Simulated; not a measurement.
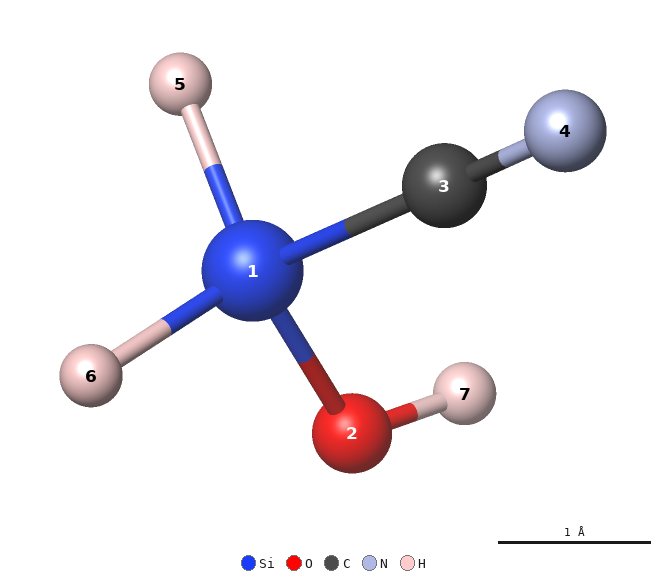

The view is orthographic, and the bar gives the scale. The geometry was computed by an optimisation with PBE0-D4/def2-TZVP.

Write Cartesian coordinates in Å in the frame of the picture: x to the right, y up, z towards the viewer, origin at the mean of the atomic positions.

```xyz
7
CH3NOSi
Si  -0.55  -0.02  -0.10
O    0.11  -1.10  -1.13
C    0.72   0.54   1.14
N    1.52   0.91   1.88
H   -1.03   1.22  -0.76
H   -1.62  -0.71   0.64
H    0.85  -0.83  -1.67
```

The PBE0-D4/def2-TZVP relaxation behind this (7 atoms in its input) took 3.5 s (wall time) on 4 threads of Arm Neoverse V1. The host was shared, so the time is rough. The program was a development build.
